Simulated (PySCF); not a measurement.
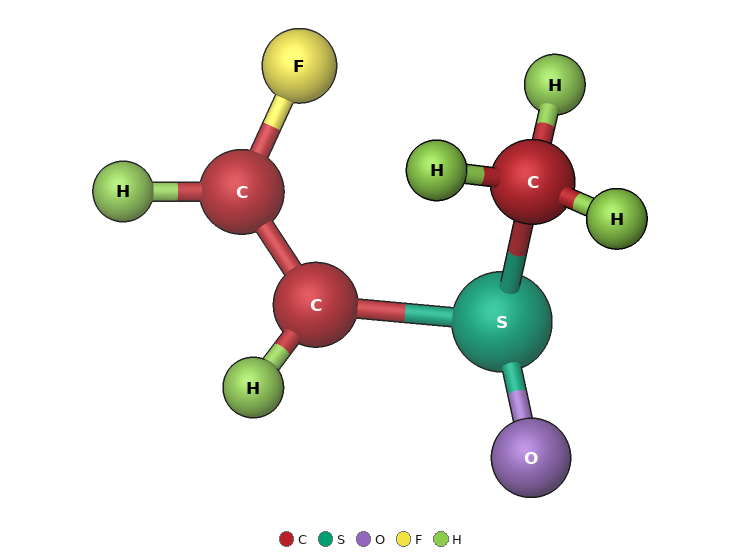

Geometry: a frame of a GFN2-xTB molecular-dynamics simulation, not a minimum. Properties computed with PBE0/def2-SVPD, gas phase (PySCF 2.14.0). Excitations: vertical, linear response.

**What is the dipole moment?**

3.31 D.

**What is the mean static polarisability?**

65.1 bohr³.

**Give the HOMO energy (Kohn–Sham orbital) at this level.**

−6.90 eV.

**What is the HOMO–LUMO gap?**

5.79 eV.

The TDDFT PBE0/def2-SVPD run behind this (11 atoms in its input) took 41 s of wall time on one thread (processor not recorded).
